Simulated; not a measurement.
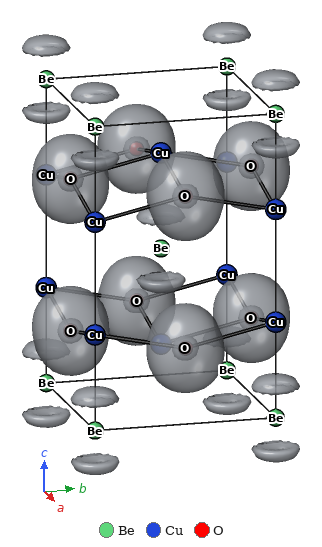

Figure. BeCu2O2. Isosurface of the electron localisation function at 0.6 (grey), seen slightly off an axis. Core shells and regions of very low density are left out. Sticks mark near contacts.

Space group I4/mmm; a cell that goes back to a database of computed crystals (as listed there, or changed since), not necessarily the ambient phase; started from the CaSi2Ni2-139 prototype, which need not be the ambient phase; computed without spin polarisation.

Computed with DFT, r2SCAN+rVV10, plane waves, PAW.

Q: Identify the bonds, lone pairs and shells in this picture.

A: The ELF exceeds this value in four lobes of the valence shell of Be pointing towards Cu (polar bonds) and four regions wrapped around O (the valence shell of each), counted in one cell of 10 atoms. Any copies at cell faces, edges or corners count once.

Values along some short contacts:
Cu–O (2.03 Å): the ELF peaks at about 0.80 in the valence shell of O, 0.6 Å from its nucleus, and is about 0.15 at the midpoint: no shared electron pair shows on this line. Be–Cu (2.10 Å): the ELF is about 0.45 at the midpoint.

The r2SCAN+rVV10 single point behind this (5 atoms in its input) took 17 s of wall time on 2 threads of Arm Neoverse V2, with a peak memory of 0.67 GiB. The command was `dft run input.yaml --threads 2 --pin off --max-ram 2211MiB --backend cpu --events-out ev --progress --plain --runs-dir out`. The host was shared, and the program was a development build.
